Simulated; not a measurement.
# Cs2IrCl6 (started from the K2PtCl6 type) (Fm-3m): Hubbard U and Hund's J by constrained RPA

Wanted: the parameters of a Hubbard-Kanamori model for Cs2IrCl6 (started from the K2PtCl6 type) (Fm-3m).

Calculated with an electronic-structure code; non-magnetic LDA, then constrained RPA, plane waves, PAW.

The structure was built from a prototype and need not be the compound's stable phase.

## Step 1: The starting structure

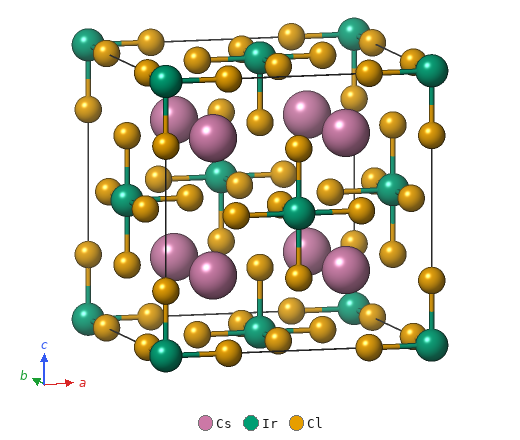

The starting structure, seen slightly off an axis (caesium pink, iridium teal, chlorine orange). This picture shows the conventional cell, with its axes. Some periodic images of atoms are drawn too.

The structure was relaxed with LDA. The structure type comes from a generator and need not be one that this composition takes. The structure was generated from a model, not taken from a measurement. The runs that relaxed it are not among those shown. The program's search for lower electronic states was switched off, so nothing shows that the state found is the lowest. Spin-orbit coupling is left out unless a step names it. The default PAW set here is soft_2. Its files were made with PBE.

## Step 2: LDA bands and orbital weights

This step: DFT, LDA, plane waves, PAW.

Contents of input.yaml:

```yaml
crystal:
  lattice:
    - [4.89616811, 0.0, 4.89616811]
    - [4.89616811, 4.89616811, 0.0]
    - [0.0, 4.89616811, 4.89616811]
  atoms:
    - { symbol: Cs, position: [0.25, 0.25, 0.25] }
    - { symbol: Cs, position: [0.75, 0.75, 0.75] }
    - { symbol: Ir, position: [0.0, 0.0, 0.0] }
    - { symbol: Cl, position: [0.2356019006, 0.2356019006, 0.7643980994] }
    - { symbol: Cl, position: [0.7643980994, 0.7643980994, 0.2356019006] }
    - { symbol: Cl, position: [0.2356019006, 0.7643980994, 0.2356019006] }
    - { symbol: Cl, position: [0.7643980994, 0.2356019006, 0.7643980994] }
    - { symbol: Cl, position: [0.7643980994, 0.2356019006, 0.2356019006] }
    - { symbol: Cl, position: [0.2356019006, 0.7643980994, 0.7643980994] }
kpoints:
  mp_grid: { grid: [4, 4, 4] }
  band_path:
    path:
      - [[0.0, 0.0, 0.0], [0.5, 0.0, 0.5], [0.625, 0.25, 0.625]]
      - [[0.375, 0.375, 0.75], [0.0, 0.0, 0.0], [0.5, 0.5, 0.5], [0.5, 0.25, 0.75], [0.5, 0.0, 0.5]]
    npoints: 10
hamiltonian:
  xc: lda
scf:
  occupations: { method: gaussian, width: 0.08 }
  n_extra_bands: 19
  max_iter: 150
  lower_state_search: "off"
output:
  eigenvalues: true
  forces: true
  stress: true
  fatbands: true
  write_density: true
  write_potential: true
  elf: true
  volumetric_format: npy
```

The run is started by

```console
dft run input.yaml --threads 4 --pin off --max-ram 14745MiB --backend cpu --events-out ev --progress --plain --runs-dir out
```

Numbers of over 12 decimals in the logs are rounded to 6 here.

What it wrote:

```text
scf.n_extra_bands = 19 over 39 filled bands (N_el = 77.0): the run solves 58 bands
Engine: dft, aarch64-unknown-linux-gnu
Pseudopotentials: kind: paw
Pseudopotential: Cs, paw, valence charge 9, recommended cutoff 420 eV (normal), Cs.paw
Pseudopotential: Ir, paw, valence charge 17, recommended cutoff 420 eV (normal), Ir.paw
Pseudopotential: Cl, paw, valence charge 7, recommended cutoff 420 eV (normal), Cl.paw
Functional definition: SPW92
  exchange = slater_x
  correlation = pw_c
Crystal: 9 atoms, lattice volume = 234.746 Å³
Basis set: ecut = 420 eV, 4621 PW (Γ)
Bands: 58, of which v1, the nominal top of the filled ones, is band 39 counted from 1 (38 counted from 0)
Symmetry: 48 space group operations
Space group: Fm-3m (ITA 225), of the structure as read, at distance tolerance 6.2e-5 Å
k-points: 8 of 64
Non-local potential: Cs, projectors of the file, l = 0: 3, l = 1: 2, l = 2: 2, l = 3: 2
Non-local potential: Ir, projectors of the file, l = 0: 3, l = 1: 2, l = 2: 2, l = 3: 1
Non-local potential: Cl, projectors of the file, l = 0: 2, l = 1: 2, l = 2: 2
PAW form: soft (Blöchl's): semilocal exchange-correlation on the pseudo side does not see the compensation charge
PAW frozen core: Cs, regenerated for the run's functional, and the local potential with it (the file was generated under x = pbe(κ = 0.804, μ = 0.219515), c = pbe(β = 0.066725))
PAW frozen core: Ir, regenerated for the run's functional, and the local potential with it (the file was generated under x = pbe(κ = 0.804, μ = 0.219515), c = pbe(β = 0.066725))
PAW frozen core: Cl, regenerated for the run's functional, and the local potential with it (the file was generated under x = pbe(κ = 0.804, μ = 0.219515), c = pbe(β = 0.066725))
PAW one-centre angular grid: Cs, 194 points (default); XC on 64 Gauss nodes
PAW one-centre angular grid: Ir, 590 points (default); XC on 64 Gauss nodes
PAW one-centre angular grid: Cl, 110 points (default); XC on 64 Gauss nodes
Initial density: superposition of atomic densities (neutral atoms: chi_scale 0, normalization atom), corrected by the library's trained network
Initial wavefunctions: pseudopotential atomic-orbital guess
Functional: x = slater, c = lda
SCF iter   1: F=—  HF=-28948.946546 eV  |F-HF|=—  |Δ(HF+E_count)|=         —  Δρ=6.30e-3  dr2=9.06e-2  ethr=1.77e-3  ⟨swp⟩=7.0  Hψ=2136  notcnv=0  defer=39
preconditioner: auto → LDOS  [metal: Δε(μ)=0.055 eV  Ē_g=13.513 eV  σ=0.080 eV  W_gap=0.35  n_scr=58 (ndim 8)  ℏωp=20.1 eV  f_vac=0.022  D(μ)=12.91/eV (n_scr^D=136)  β→1.0]
SCF iter   2: F=—  HF=-28948.927010 eV  |F-HF|=—  |Δ(HF+E_count)|=   1.95e-2  Δρ=2.57e-3  dr2=1.97e-2  ethr=1.18e-4  ⟨swp⟩=3.0  Hψ=846  notcnv=0  defer=56
SCF iter   3: F=—  HF=-28948.925895 eV  |F-HF|=—  |Δ(HF+E_count)|=   1.12e-3  Δρ=1.69e-3  dr2=1.82e-2  ethr=2.56e-5  ⟨swp⟩=2.1  Hψ=531  notcnv=0  defer=56
SCF iter   4: F=—  HF=-28948.924176 eV  |F-HF|=—  |Δ(HF+E_count)|=   1.72e-3  Δρ=1.42e-3  dr2=9.23e-3  ethr=2.37e-5  ⟨swp⟩=2.2  Hψ=495  notcnv=0  defer=56
SCF iter   5: F=—  HF=-28948.923473 eV  |F-HF|=—  |Δ(HF+E_count)|=   7.03e-4  Δρ=9.69e-4  dr2=5.66e-3  ethr=1.20e-5  ⟨swp⟩=1.0  Hψ=371  notcnv=0  defer=56
SCF iter   6: F=—  HF=-28948.922556 eV  |F-HF|=—  |Δ(HF+E_count)|=   9.18e-4  Δρ=3.39e-4  dr2=7.36e-4  ethr=7.35e-6  ⟨swp⟩=2.0  Hψ=392  notcnv=0  defer=56
SCF iter   7: F=—  HF=-28948.922423 eV  |F-HF|=—  |Δ(HF+E_count)|=   1.33e-4  Δρ=5.56e-5  dr2=8.13e-6  ethr=9.56e-7  ⟨swp⟩=2.0  Hψ=507  notcnv=0  defer=56
SCF iter   8: F=—  HF=-28948.922264 eV  |F-HF|=—  |Δ(HF+E_count)|=   1.58e-4  Δρ=7.84e-6  dr2=1.50e-7  ethr=1.06e-8  ⟨swp⟩=2.0  Hψ=693  notcnv=0  defer=59
SCF iter   9: F=-28948.922264 eV  HF=-28948.922264 eV  |F-HF|=1.02e-8  |Δ(HF+E_count)|=   3.39e-9  Δρ=1.91e-6  dr2=1.26e-8  ethr=1.30e-10  ⟨swp⟩=19.2  Hψ=3770  notcnv=0
SCF 1 converged in 9 iterations: F = -28948.922264 eV  dr2 = 1.26e-8
  greatest PAW one-centre occupation: 1.000 electrons in one spin orbital (limit 2), on the Ir atom at site 2 (counted from 0), in its partial waves of l = 0
NSCF: frozen V_eff on 62 k-points
SCF converged after 9 iterations
Free energy (F): -28948.922264 eV
Harris-Foulkes:  -28948.922264 eV  (|F-HF|=1.02e-8)
Internal energy: -28948.880572 eV  (E = F + TS)
E sigma→0 (E₀):  -28948.901418 eV
Entropy (-TS):   -0.041692 eV (-4.632 meV/atom)
Fermi energy:    4.831349 eV
--- Per-component energies (eV) ---
  E_band       = -538.400274
  E_kinetic    = 1878.139300
  E_local      = -5067.288413  (includes V_loc(G=0)·N_el)
  E_nonlocal   = 327.011974
  E_hartree    = 1939.721594
  E_xc         = -1248.131482
  E_vxc        = -1282.588171  (∫ρ·V_xc dr)
  E_paw        = -22510.043174  (= ΣΔE_a)
  E_vpaw       = -273.111766  (= ΣTr[D̂ρ^β])
  E_aug_tail   = 0.000629  (compensation charges beyond the density's cutoff)
  E_ewald      = -4270.386666
  E_core_change = 2.095665  (= ΣΔE_core)
  E_smearing   = -0.041692  (= −TS)
  E_closure    = -0.000000  (closes the sum)
  Σ components = -28948.922264   (vs F -28948.922264, Δ=0.00e0)
--- Forces (eV/Å), atoms counted from 1 ---
  atom   1  Cs    -0.00000000     0.00000000     0.00000000
  atom   2  Cs    -0.00000000    -0.00000000    -0.00000000
  atom   3  Ir    -0.00000000     0.00000000    -0.00000000
  atom   4  Cl    -0.00050040     0.00000000    -0.00000000
  atom   5  Cl     0.00050040    -0.00000000     0.00000000
  atom   6  Cl    -0.00000000     0.00000000    -0.00050040
  atom   7  Cl    -0.00000000     0.00000000     0.00050040
  atom   8  Cl    -0.00000000    -0.00050040    -0.00000000
  atom   9  Cl     0.00000000     0.00050040     0.00000000
  max |Σ_I F_I| component: 3.14e-18 eV/Å
--- Stress (GPa, compression-positive) ---
        0.012613       0.000000      -0.000000
        0.000000       0.012613      -0.000000
        0.000000       0.000000       0.012613
  P = ⅓ Tr σ = 0.0126 GPa (0.126 kbar)
--- Band table (eV; the first three rows and the last of 8) ---
  k-point 0: bands = [... 35 lower, 3.9114, 4.5984, 4.5984, 4.5984, 7.9001, 7.9001, 9.9936, 9.9936, ... 15 higher]
  k-point 1: bands = [... 35 lower, 3.7893, 4.5561, 4.6768, 4.6768, 7.7103, 7.7103, 10.5275, 10.5275, ... 15 higher]
  k-point 2: bands = [... 35 lower, 3.6187, 4.5028, 4.7279, 4.7279, 7.5581, 7.5581, 11.5212, 11.5212, ... 15 higher]
  k-point 7: bands = [... 35 lower, 3.5923, 4.6286, 4.6286, 4.9096, 7.0787, 7.6453, 11.9992, 12.0601, ... 15 higher]
```

Run time: 13 s. Hardware: 4 threads of Arm Neoverse V1, shared host; peak memory 0.83 GiB.

Reading the cycles: dr2 is the Hartree energy of the density residual (eV), the measure of convergence; HF is the Harris–Foulkes estimate of the energy, which meets the free energy F at convergence.

This step gave:

| Item | Value |
| --- | --- |
| pressure | 0.01261 GPa |

Electronic bands along the path, in eV, zero at the Fermi level:

```
    point  band 35  band 36  band 37  band 38  band 39  band 40  band 41  band 42
        Γ    -0.92    -0.92    -0.23    -0.23    -0.23     3.07     3.07     5.16
        X    -1.54    -0.95    -0.60     0.09     0.09     1.95     3.06     6.85
        U    -1.48    -1.08    -0.39    -0.02     0.04     2.20     2.88     6.98
jump to K    -1.48    -1.08    -0.39    -0.02     0.04     2.20     2.88     6.98
        Γ    -0.92    -0.92    -0.23    -0.23    -0.23     3.07     3.07     5.16
        L    -1.31    -1.21    -0.33    -0.10    -0.10     2.73     2.73     6.69
        W    -1.24    -1.24    -0.20    -0.20     0.08     2.25     2.81     7.17
        X    -1.54    -0.95    -0.60     0.09     0.09     1.95     3.06     6.85
```

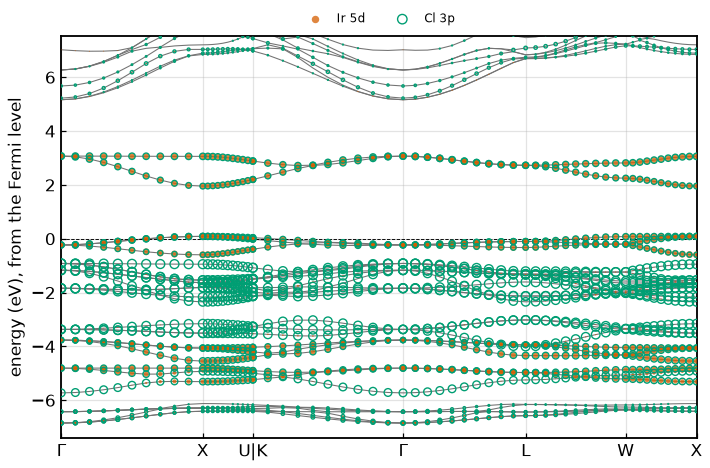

Electronic bands along the path; dots are coloured as in the legend, and their area grows with the weight.

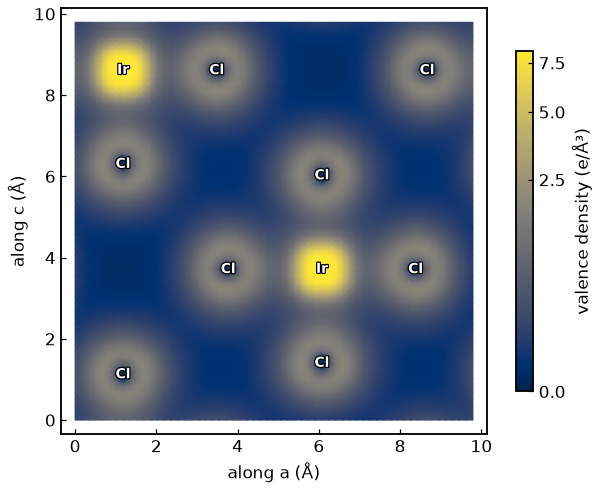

Valence density in the ac plane of the conventional cell at fractional y = 0.000, with atoms of Ir and Cl within 0.2 Å of it. It is the smooth field of the valence electrons, not physical close to the nuclei. The map starts off the cell's origin, so that atoms lie inside it. The colour scale is stretched toward low values.

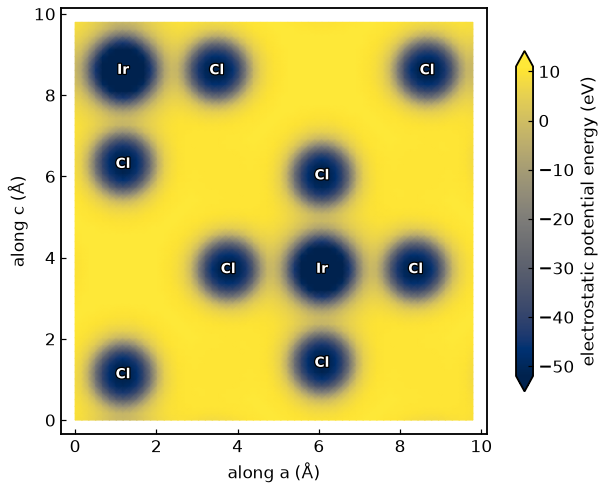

Electrostatic potential energy in the ac plane of the conventional cell at fractional y = 0.000, with atoms of Ir and Cl within 0.2 Å of it. With pseudopotentials it is smooth inside the atoms' cores, unlike the true potential. The map starts off the cell's origin, so that atoms lie inside it.

## Step 3: Constrained RPA: Ir t2g, bands v3 to v1, 2×2×2 mesh, medium accuracy

Constrained RPA screens the interaction with every transition except those inside the target bands, which a later many-body model would treat itself.

This step: constrained RPA on LDA, plane waves, PAW.

input.yaml, the sections that differ from step 2:

```yaml
kpoints:
  mp_grid: { grid: [4, 4, 4] }
output:
  crpa:
    kmesh: [2, 2, 2]
    target_bands: [v3, v1]
    projections: [{ species: Ir, l: d, shell: 5, orbitals: [dxz, dyz, dxy] }]
  local_orbitals:
    kmesh: [4, 4, 4]
    orbitals: [{ species: Ir, l: d, shell: 5, orbitals: [dxz, dyz, dxy] }]
    window: { bands: [v3, v1] }
    seedname: lo
# crystal, hamiltonian, scf: as in step 2
```

What it wrote:

```text
[...]
Crystal: 9 atoms, lattice volume = 234.746 Å³
Basis set: ecut = 420 eV, 4621 PW (Γ)
Bands: 58, of which v1, the nominal top of the filled ones, is band 39 counted from 1 (38 counted from 0)
Symmetry: 48 space group operations
[...]
k-points: 8 of 64
[...]
SCF iter   1: F=—  HF=-28948.946376 eV  |F-HF|=—  |Δ(HF+E_count)|=         —  Δρ=6.30e-3  dr2=9.06e-2  ethr=1.77e-3  ⟨swp⟩=7.0  Hψ=2136  notcnv=0  defer=39
[...]
SCF iter   9: F=-28948.922264 eV  HF=-28948.922264 eV  |F-HF|=8.84e-9  |Δ(HF+E_count)|=   3.66e-9  Δρ=1.81e-6  dr2=1.10e-8  ethr=1.30e-10  ⟨swp⟩=14.2  Hψ=2067  notcnv=0
SCF 1 converged in 9 iterations: F = -28948.922264 eV  dr2 = 1.10e-8
[...]
NSCF: frozen V_eff on 11 k-points
[...]
cRPA screening: q 1/8
cRPA screening: q 2/8
cRPA screening: q 6/8 (q-point 4)
SCF converged after 9 iterations
Free energy (F): -28948.922264 eV
[...]
Internal energy: -28948.880572 eV  (E = F + TS)
E sigma→0 (E₀):  -28948.901418 eV
Entropy (-TS):   -0.041692 eV (-4.632 meV/atom)
Fermi energy:    4.831349 eV
[...]
--- Band table (eV; the first three rows and the last of 8) ---
  k-point 0: bands = [... 35 lower, 3.9114, 4.5984, 4.5984, 4.5984, 7.9001, 7.9001, 9.9936, 9.9936, ... 15 higher]
  k-point 1: bands = [... 35 lower, 3.7893, 4.5561, 4.6768, 4.6768, 7.7103, 7.7103, 10.5275, 10.5275, ... 15 higher]
  k-point 2: bands = [... 35 lower, 3.6187, 4.5028, 4.7279, 4.7279, 7.5581, 7.5581, 11.5212, 11.5212, ... 15 higher]
  k-point 7: bands = [... 35 lower, 3.5923, 4.6286, 4.6286, 4.9096, 7.0787, 7.6453, 11.9992, 12.0601, ... 15 higher]
--- cRPA (band scheme, projected local orbitals): target bands 37..39 (1-based), 3 Wannier function(s), 2×2×2 mesh, 78 bands' worth read of 83 solved, ecut_chi 136.0 eV, v(q+G=0) probe_charge, pair densities all_electron ---
  bands read: the sum over 78 bands ends inside a degenerate multiplet in 4 slots, whose members it reads at an even weight; the widest, k=0: bands 78 to 80 (counted from 1) at 1/3 each
  χ-basis size per q: N_G = 832..869
  window electrons = 5.0000, filled by tetrahedron_uncorrected; constrained ε̄⁻¹(q = 0, 0) head = 0.274407; min gauge Gram eig = 0.5064
  Kanamori averages over each shell's own Wannier functions (sites counted from 0, functions from 1):
    Site 2, 5D, 3 of 5 d orbitals (Wannier functions 1, 2, 3; wannier90's mr 2, 3, 5):
      screened: U = 2.7874 eV, U' = 2.2995 eV, J = 0.1739 eV
      screened, to within: U = 7.3e-3 eV, U' = 7.3e-3 eV, J = 4.8e-4 eV
      bare: V = 9.1111 eV, V' = 8.3358 eV, J = 0.2516 eV
  Hermiticity witness max|P − P†| over intra, direct and exchange elements: 8.88e-15 eV (screened), 1.97e-27 eV (bare)
  Reality witness max|Im| over intra, direct and exchange elements: 2.58e-19 eV (screened), 6.35e-19 eV (bare)
```

It took 24 s on 4 threads; peak memory 1.1 GiB.

This step gave:

```
U                                                 : 2.787 eV
U prime (inter-orbital)                           : 2.300 eV
J                                                 : 0.1739 eV
bare V                                            : 9.111 eV
bare J                                            : 0.2516 eV
stated bound on U                                 : 0.007265 eV
U over bare V                                     : 0.3059
electrons in the window                           : 5.000
head of the constrained inverse dielectric matrix : 0.2744
least eigenvalue of the projection's overlap      : 0.5064
target functions                                  : 3
bands in the sums                                 : 78
r.m.s. miss of the model bands                    : 0.003044 eV
width of the target bands                         : 0.6849 eV
weight of the projected orbitals in the window    : 0.5262
```

On the Ir t2g shell, screening brings the on-site interaction from 9.1 eV down to U = 2.79 eV.

Kanamori averages over each shell's functions. Crpa shells, by row:

```
site  element  shell  orbitals  U (eV)  U' (eV)  J (eV)  bare V (eV)  bare V' (eV)  bare J (eV)  bound on U (eV)
   3       Ir     5D         3   2.787      2.3  0.1739        9.111         8.336       0.2516         0.007265
```

Density-density elements U_iijj, eV. U matrix, by row:

```
orbital  Ir3 dxz  Ir3 dyz  Ir3 dxy
Ir3 dxz    2.787      2.3      2.3
Ir3 dyz      2.3    2.787      2.3
Ir3 dxy      2.3      2.3    2.787
```

Exchange elements U_ijji, eV. J matrix, by row:

```
orbital  Ir3 dxz  Ir3 dyz  Ir3 dxy
Ir3 dxz        -    0.174    0.174
Ir3 dyz    0.174        -    0.174
Ir3 dxy    0.174    0.174        -
```

Projected local orbitals of the target window. Electronic bands along the path, in eV, zero at the Fermi level; # counts the bands kept:

```
    point     #1     #2     #3
        Γ  -0.23  -0.23  -0.23
        X  -0.60   0.09   0.09
        U  -0.39  -0.01   0.04
jump to K  -0.39  -0.01   0.04
        Γ  -0.23  -0.23  -0.23
        L  -0.33  -0.10  -0.10
        W  -0.20  -0.20   0.08
        X  -0.60   0.09   0.09
```

The same for Kohn-Sham, solved directly:

```
point     #1     #2     #3
    Γ  -0.23  -0.23  -0.23
    X  -0.60   0.09   0.09
    U  -0.39  -0.02   0.04
    K  -0.39  -0.02   0.04
    Γ  -0.23  -0.23  -0.23
    L  -0.33  -0.10  -0.10
    W  -0.20  -0.20   0.08
    X  -0.60   0.09   0.09
```

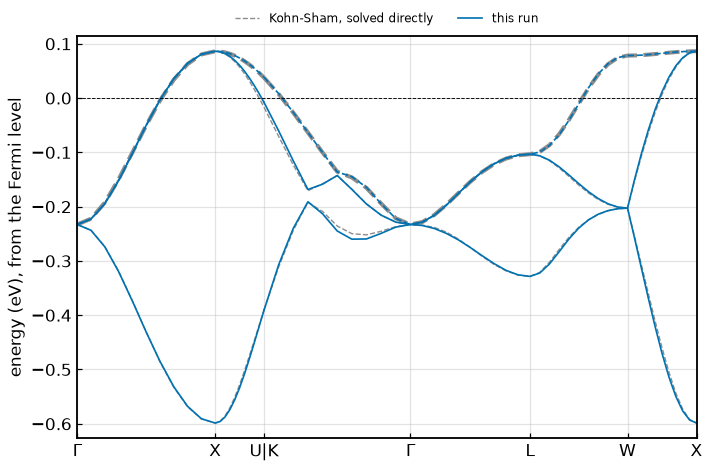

Electronic bands along the path; dashed: Kohn-Sham, solved directly.

Onsite levels, by row:

```
orbital  level less Fermi level (eV)
Ir3 dxz                      -0.1513
Ir3 dyz                      -0.1513
Ir3 dxy                      -0.1513
```

Largest distinct elements between sites. Hoppings, by row:

```
   from       to     cell  distance (Å)   t (eV)
Ir3 dxz  Ir3 dxz   0 -1 1         6.924   -0.063
Ir3 dxy  Ir3 dxy   0 1 -1         6.924   0.0207
Ir3 dxy  Ir3 dxz   1 -1 0         6.924   -0.016
Ir3 dxz  Ir3 dxz   0 -2 2         13.85  -0.0058
Ir3 dyz  Ir3 dxz   1 -2 1         11.99  -0.0013
Ir3 dyz  Ir3 dyz  -1 -1 1         9.792   0.0012
Ir3 dxz  Ir3 dyz    0 2 0         13.85  9.00e-4
Ir3 dxy  Ir3 dxy   0 -2 2         13.85  4.00e-4
Ir3 dxy  Ir3 dxy  -1 2 -1         11.99  2.00e-4
Ir3 dyz  Ir3 dyz  -1 -2 2         15.48  1.00e-4
Ir3 dxz  Ir3 dxz   -3 1 1         16.96  1.00e-4
Ir3 dxy  Ir3 dxy  2 -2 -2         19.59        0
```

(Part 1 of 3 ends here.)

[Paths, hosts, dates, memory and timing lines, banners, echoed tables and standing remarks are left out of the program output.]

[Logs are printed without paths, hosts, clocks, repeated set-up lines and the standing remarks that a program may print on its own settings, such as how far it seeks lower states.]

[Runs of the session that timed out or met a known fault of the program may be left out.]

[Hosts, paths, dates, database ids (printed as entryN), source tags and the programs' standing remarks are cut or masked in the printed files.]
